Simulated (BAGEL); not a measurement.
# doublet [BClH2O2]+: levels of theory compared

Aim: a comparison of 4 runs (UHF/STO-3G, UHF/3-21G, ROHF/6-31G*, ROHF/6-311+G**) of doublet [BClH2O2]+. 

Program for the calculation: BAGEL 1.2.2.

### 1 Starting point

[BClH2O2]+: 6 atoms, total charge +1, spin state doublet. SMILES of the parent species: `OB(O)Cl`. The shape is that of a PBE0-D4/def2-TZVP optimisation. That shape belongs to the parent species and isn't relaxed for this state.

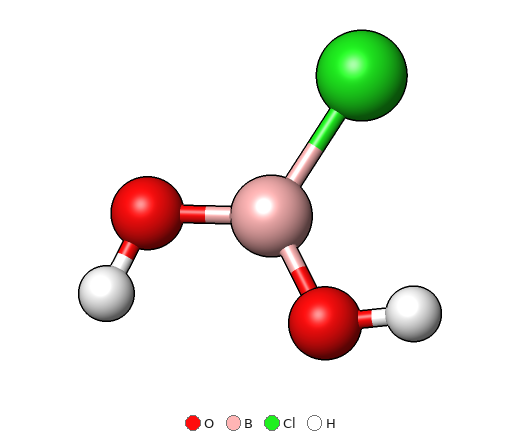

Viewed from a chosen angle; oxygen red, boron pink, chlorine green, hydrogen white.

### 2 The energy at UHF/STO-3G (density fitting with qzvpp-jkfit) (run 1)

Input file calc.json:

```json
{ "bagel": [

{
  "title": "molecule",
  "basis": "sto-3g",
  "df_basis": "qzvpp-jkfit",
  "angstrom": true,
  "geometry": [
    { "atom": "O", "xyz": [    0.157800,    1.025400,   -0.442100 ] },
    { "atom": "B", "xyz": [   -0.128000,   -0.227600,   -0.007300 ] },
    { "atom": "O", "xyz": [    0.609200,   -0.813900,    0.958100 ] },
    { "atom": "Cl", "xyz": [   -1.481400,   -1.141400,   -0.691700 ] },
    { "atom": "H", "xyz": [   -0.434400,    1.336500,   -1.130000 ] },
    { "atom": "H", "xyz": [    1.319000,   -0.243000,    1.267000 ] }
  ]
},
{ "title": "uhf", "charge": 1, "nopen": 1 },
{ "title": "print", "file": "orbitals.molden", "orbitals": true }

]}
```

Command:

```console
$ BAGEL_NUM_THREADS=1 BAGEL calc.json > calc.out
```

Output:

```text
* using 1 threads per process

  ===============================================================
  ===============================================================

  *** Geometry ***

  { "atom" : "O", "xyz" : [      0.298199,      1.937725,     -0.835448 ] },
  { "atom" : "B", "xyz" : [     -0.241885,     -0.430102,     -0.013795 ] },
  { "atom" : "O", "xyz" : [      1.151221,     -1.538048,      1.810547 ] },
  { "atom" : "Cl", "xyz" : [     -2.799440,     -2.156933,     -1.307124 ] },
  { "atom" : "H", "xyz" : [     -0.820897,      2.525619,     -2.135391 ] },
  { "atom" : "H", "xyz" : [      2.492549,     -0.459203,      2.394283 ] },

  Number of auxiliary basis functions:      393

  Since a DF basis is specified, we compute 2- and 3-index integrals:
    o Being stored without compression. Storage requirement is 0.002 GB

  Number of basis functions:       26
  Number of electrons      :       40

    * METHOD: MOLECULE                             0.08

  *** Open-shell HF ***

  === Nuclear Repulsion ===
   144.9028822971

      * DIIS with orbital gradients will be used.

  === UHF iteration (sto-3g) ===
      0       -627.49588681          0.03524752           0.02
      1       -627.60349490          0.00911885           0.02
      2       -627.61536676          0.00308957           0.02
[... 18 lines of this table left out ...]
     21       -627.62195830          0.00000001           0.02
    * SCF iteration converged.

    * S^2 (UHF) is 0.9254

    * Permanent dipole moment:
           (   -1.951890,    -1.704886,    -0.775680) a.u.

    * METHOD: UHF                                  0.43

    * METHOD: PRINT                                0.00

  ===============================================================
```

It took 0.68 s on 1 thread of Arm Neoverse V2, shared host; peak memory 0.081 GiB.

### 3 A single-point energy at UHF/3-21G (density fitting with qzvpp-jkfit) (run 2)

Input file calc.json:

```json
{ "bagel" : [

{
  "title" : "molecule",
  "basis" : "3-21g",
  "df_basis" : "qzvpp-jkfit",
  "angstrom" : true,
  "geometry" : [
    { "atom" : "O", "xyz" : [       0.157800,       1.025400,      -0.442100 ] },
    { "atom" : "B", "xyz" : [      -0.128000,      -0.227600,      -0.007300 ] },
    { "atom" : "O", "xyz" : [       0.609200,      -0.813900,       0.958100 ] },
    { "atom" : "Cl", "xyz" : [      -1.481400,      -1.141400,      -0.691700 ] },
    { "atom" : "H", "xyz" : [      -0.434400,       1.336500,      -1.130000 ] },
    { "atom" : "H", "xyz" : [       1.319000,      -0.243000,       1.267000 ] }
  ]
},

{
  "title" : "uhf",
  "charge" : 1,
  "nopen" : 1
},

{
  "title" : "print",
  "file" : "orbitals.molden",
  "orbitals" : true
}

]}
```

Command:

```console
$ BAGEL_NUM_THREADS=1 BAGEL calc.json > calc.out
```

Output:

```text
* using 1 threads per process

  ===============================================================
  ===============================================================

  *** Geometry ***

  { "atom" : "O", "xyz" : [      0.298199,      1.937725,     -0.835448 ] },
  { "atom" : "B", "xyz" : [     -0.241885,     -0.430102,     -0.013795 ] },
  { "atom" : "O", "xyz" : [      1.151221,     -1.538048,      1.810547 ] },
  { "atom" : "Cl", "xyz" : [     -2.799440,     -2.156933,     -1.307124 ] },
  { "atom" : "H", "xyz" : [     -0.820897,      2.525619,     -2.135391 ] },
  { "atom" : "H", "xyz" : [      2.492549,     -0.459203,      2.394283 ] },

  Number of auxiliary basis functions:      393

  Since a DF basis is specified, we compute 2- and 3-index integrals:
    o Being stored without compression. Storage requirement is 0.006 GB

  Number of basis functions:       44
  Number of electrons      :       40

    * METHOD: MOLECULE                             0.08

  *** Open-shell HF ***

  === Nuclear Repulsion ===
   144.9028822971

      * DIIS with orbital gradients will be used.

  === UHF iteration (3-21g) ===
      0       -631.45986793          0.06552333           0.03
      1       -631.58348507          0.04035750           0.03
      2       -631.61706736          0.02599008           0.03
[... 24 lines of this table left out ...]
     27       -631.63748066          0.00000001           0.03
    * SCF iteration converged.

    * S^2 (UHF) is 0.7521

    * Permanent dipole moment:
           (    0.722537,    -0.207287,     0.745261) a.u.

    * METHOD: UHF                                  0.94

    * METHOD: PRINT                                0.00

  ===============================================================
```

Run time: 1.2 s. Hardware: 1 thread of Arm Neoverse V2, shared host; peak memory 0.081 GiB.

Run 3 isn't shown in full; the table further down has it.

### 4 The energy at ROHF/6-311+G(d,p) (density fitting with qzvpp-jkfit) (run 4)

Input file input.json:

```json
{ "bagel" : [

{
  "title" : "molecule",
  "basis" : "6-311+gss.json",
  "df_basis" : "qzvpp-jkfit",
  "angstrom" : true,
  "geometry" : [
    { "atom" : "O", "xyz" : [    0.157800,    1.025400,   -0.442100 ] },
    { "atom" : "B", "xyz" : [   -0.128000,   -0.227600,   -0.007300 ] },
    { "atom" : "O", "xyz" : [    0.609200,   -0.813900,    0.958100 ] },
    { "atom" : "Cl", "xyz" : [   -1.481400,   -1.141400,   -0.691700 ] },
    { "atom" : "H", "xyz" : [   -0.434400,    1.336500,   -1.130000 ] },
    { "atom" : "H", "xyz" : [    1.319000,   -0.243000,    1.267000 ] }
  ]
},
{
  "title" : "rohf",
  "charge" : 1,
  "nopen" : 1
},
{
  "title" : "print",
  "file" : "orbitals.molden",
  "orbitals" : true
}

]}
```

The basis set 6-311+G** is read from a file made from the Basis Set Exchange's data (not shown).

Command:

```console
$ BAGEL_NUM_THREADS=1 BAGEL input.json > input.out
```

Output:

```text
* using 1 threads per process

  ===============================================================
  ===============================================================

  *** Geometry ***

  { "atom" : "O", "xyz" : [      0.298199,      1.937725,     -0.835448 ] },
  { "atom" : "B", "xyz" : [     -0.241885,     -0.430102,     -0.013795 ] },
  { "atom" : "O", "xyz" : [      1.151221,     -1.538048,      1.810547 ] },
  { "atom" : "Cl", "xyz" : [     -2.799440,     -2.156933,     -1.307124 ] },
  { "atom" : "H", "xyz" : [     -0.820897,      2.525619,     -2.135391 ] },
  { "atom" : "H", "xyz" : [      2.492549,     -0.459203,      2.394283 ] },

  Number of auxiliary basis functions:      393

  Since a DF basis is specified, we compute 2- and 3-index integrals:
    o Being stored without compression. Storage requirement is 0.037 GB

  Number of basis functions:      108
  Number of electrons      :       40

    * METHOD: MOLECULE                             0.15

  *** Open-shell HF ***

  === Nuclear Repulsion ===
   144.9028822971

      * DIIS with orbital gradients will be used.

  === ROHF iteration (6-311+gss.json) ===
      0       -634.54114152          0.06357783           0.10
      1       -634.73095477          0.04628418           0.10
      2       -634.81646507          0.03192738           0.10
[... 18 lines of this table left out ...]
     21       -634.88766085          0.00000001           0.10
    * SCF iteration converged.

    * S^2 (ROHF) is 0.7500

    * Permanent dipole moment:
           (    0.920005,     0.031000,     0.787777) a.u.

    * METHOD: ROHF                                 2.30

    * METHOD: PRINT                                0.02

  ===============================================================
```

Wall time 2.6 s (1 thread of Arm Neoverse V2, shared host); peak memory 0.12 GiB.

### 5 Overview of the runs

| run | level | energy (Eh) | ⟨S²⟩ | wall time |
| --- | --- | --- | --- | --- |
| 1 | UHF/STO-3G (density fitting with qzvpp-jkfit) | -627.621958 | 0.925 | 0.68 s |
| 2 | UHF/3-21G (density fitting with qzvpp-jkfit) | -631.637481 | 0.752 | 1.2 s |
| 3 | ROHF/6-31G* (density fitting with qzvpp-jkfit, spherical functions) | -634.794536 | 0.750 | 1.6 s |
| 4 | ROHF/6-311+G** (density fitting with qzvpp-jkfit) | -634.887661 | 0.750 | 2.6 s |

### 6 Summary of results

```
           quantity          value
run 4: total energy  -634.88766 Eh
        run 4: ⟨S²⟩          0.750
```

**Reading.** Spin contamination: run 1 ⟨S²⟩ = 0.93. All runs together took 6 s, the longest 2.6 s.
